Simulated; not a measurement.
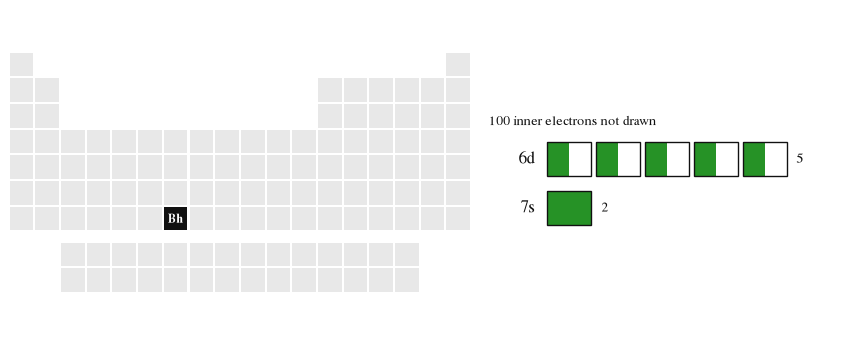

Left, the place of bohrium in the periodic table; right, the outer shells as the input fills them: a box for each of the 2l + 1 orbitals, shaded by the share of the shell that is filled, with the electron count at the right.

# Run report: Bh, atomic calculation

- system: atomic bohrium (Bh) in the configuration [Rn] 5f14 6d5 7s2 (high spin).
- method: non-relativistic Kohn-Sham, PBE, spin-polarised, spherical densities, point nucleus (the in-house radial solver)

### The program's output
```
1s      1   1.0000       -5051.92622848
2s      1   1.0000        -903.50539320
2p      1   3.0000        -878.56843482
3s      1   1.0000        -239.35417954
3p      1   3.0000        -226.73594649
3d      1   5.0000        -203.14942592
4s      1   1.0000         -65.45022349
4p      1   3.0000         -59.31170302
4d      1   5.0000         -47.78385715
4f      1   7.0000         -31.57225008
5s      1   1.0000         -15.10497948
5p      1   3.0000         -12.49120250
5d      1   5.0000          -7.77947417
5f      1   7.0000          -1.92069435
6s      1   1.0000          -2.23658036
6p      1   3.0000          -1.45333253
6d      1   5.0000          -0.30814752
7s      1   1.0000          -0.18006899
1s      2   1.0000       -5051.92627700
2s      2   1.0000        -903.49966198
2p      2   3.0000        -878.56399293
3s      2   1.0000        -239.35219903
3p      2   3.0000        -226.73411867
3d      2   5.0000        -203.14613435
4s      2   1.0000         -65.44710771
4p      2   3.0000         -59.30828298
4d      2   5.0000         -47.77959080
4f      2   7.0000         -31.56822222
5s      2   1.0000         -15.09733763
5p      2   3.0000         -12.48370639
5d      2   5.0000          -7.77135387
5f      2   7.0000          -1.90360096
6s      2   1.0000          -2.15744480
6p      2   3.0000          -1.36133175
6d      2   0.0000          -0.20682402
7s      2   1.0000          -0.13950636
Etot -36739.41227051153
Ekin 36733.102204830575
Encl -87144.99283730463
Eh 14230.694540377559
Exc -558.2161784150358
err 1.329031065258783e-08
it 13
```

### Orbitals

| orbital | occupation | energy (eV) | ⟨r⟩ (bohr) | outer maximum (bohr) |
| --- | --- | --- | --- | --- |
| 1s down | 1 | −137469.9 | 0.01412 | 0.00938 |
| 1s up | 1 | −137469.9 | 0.01412 | 0.00938 |
| 2s up | 1 | −24585.6 | 0.05876 | 0.0505 |
| 2s down | 1 | −24585.5 | 0.05876 | 0.0505 |
| 2p up | 3 | −23907.1 | 0.04946 | 0.0390 |
| 2p down | 3 | −23906.9 | 0.04946 | 0.0390 |
| 3s up | 1 | −6513.2 | 0.1446 | 0.135 |
| 3s down | 1 | −6513.1 | 0.1446 | 0.135 |
| 3p up | 3 | −6169.8 | 0.1366 | 0.126 |
| 3p down | 3 | −6169.7 | 0.1366 | 0.126 |
| 3d up | 5 | −5528.0 | 0.1177 | 0.0979 |
| 3d down | 5 | −5527.9 | 0.1177 | 0.0979 |
| 4s up | 1 | −1781.0 | 0.3005 | 0.289 |
| 4s down | 1 | −1780.9 | 0.3005 | 0.289 |
| 4p up | 3 | −1614.0 | 0.2978 | 0.285 |
| 4p down | 3 | −1613.9 | 0.2978 | 0.285 |
| 4d up | 5 | −1300.3 | 0.2895 | 0.271 |
| 4d down | 5 | −1300.1 | 0.2895 | 0.271 |
| 4f up | 7 | −859.125 | 0.2686 | 0.223 |
| 4f down | 7 | −859.015 | 0.2686 | 0.223 |
| 5s up | 1 | −411.027 | 0.5955 | 0.572 |
| 5s down | 1 | −410.819 | 0.5955 | 0.572 |
| 5p up | 3 | −339.903 | 0.6121 | 0.583 |
| 5p down | 3 | −339.699 | 0.6121 | 0.583 |
| 5d up | 5 | −211.690 | 0.6542 | 0.606 |
| 5d down | 5 | −211.469 | 0.6539 | 0.606 |
| 6s up | 1 | −60.860 | 1.306 | 1.19 |
| 6s down | 1 | −58.707 | 1.295 | 1.19 |
| 5f up | 7 | −52.265 | 0.7900 | 0.664 |
| 5f down | 7 | −51.800 | 0.7854 | 0.664 |
| 6p up | 3 | −39.547 | 1.441 | 1.29 |
| 6p down | 3 | −37.044 | 1.429 | 1.28 |
| 6d up | 5 | −8.385 | 2.017 | 1.61 |
| 6d down | 0 | −5.628 | 2.106 | 1.60 |
| 7s up | 1 | −4.900 | 3.627 | 3.07 |
| 7s down | 1 | −3.796 | 3.954 | 3.29 |

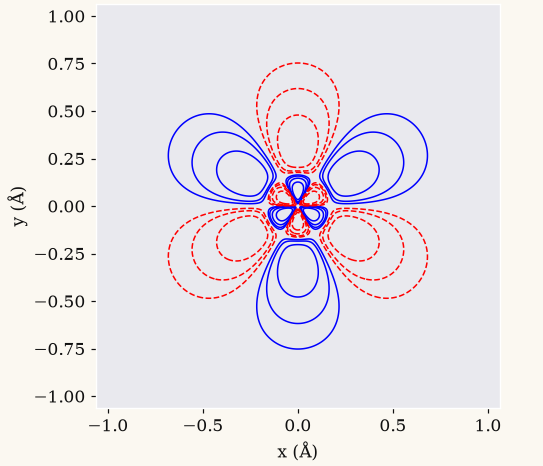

The 5f(y(3x²−y²)) orbital of down spin. In the xy plane through the nucleus, contours of ψ are drawn, solid for positive and dashed for negative values, each about twice the one before. (1 bohr = 0.529 Å.) The radial function comes from the spherical calculation and is multiplied by a real spherical harmonic; the overall sign is chosen so that the largest lobe of P(r) is positive. It has three nodal planes that hold the z axis and 1 radial node, at r = 0.321 bohr. The outermost maximum of P² lies at 0.664 bohr, ⟨r⟩ = 0.785 bohr, 90 % of the charge lies within 1.19 bohr, and the eigenvalue is −51.8 eV, with 7 electrons in the shell for this spin.

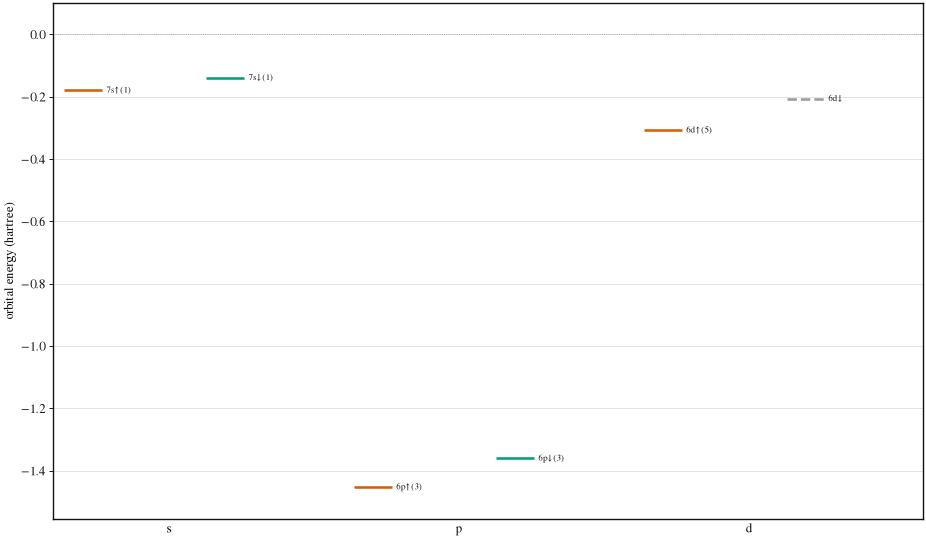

The outer levels are drawn by angular momentum (occupations in brackets, up spins at the left of each column and down spins at the right, empty levels dashed). The highest occupied level is 7s down at −0.140 hartree. From the top down the occupied levels run 7s down (−0.140 hartree), 7s up (−0.180 hartree), 6d up (−0.308 hartree), 6p down (−1.36 hartree), 6p up (−1.45 hartree). The lowest empty level drawn is 6d down at −0.207 hartree, below the highest occupied one, so this filling isn't the aufbau one. The largest exchange splitting (down less up) among the shells drawn in both spins is that of 6d, 0.101 hartree. The order isn't aufbau: the empty 6d down level lies under the highest occupied one.

### The input
```
Z 107
configuration [Rn] 5f14 6d5 7s2
relativity non-relativistic
functional pbe,pbe
spin polarised
nucleus point
```

Energies in input and log are in hartree, lengths in bohr.

### Results in brief

| quantity | value |
| --- | --- |
| outcome | converged |
| total energy | −36739.4123 hartree |
| kinetic energy | 36733.1022 hartree |
| electron–nucleus energy | −87144.9928 hartree |
| Hartree energy | 14230.6945 hartree |
| exchange–correlation energy | −558.216178 hartree |
| radius at density 0.001 e/bohr³ | 5.05 bohr |
| SCF iterations | 13 |
| hardware | 1 CPU thread, shared host |

### Remarks

Relativity is left out, which matters for an atom this heavy.

The run behind this took 0.4 s of wall time on one thread (processor not recorded).
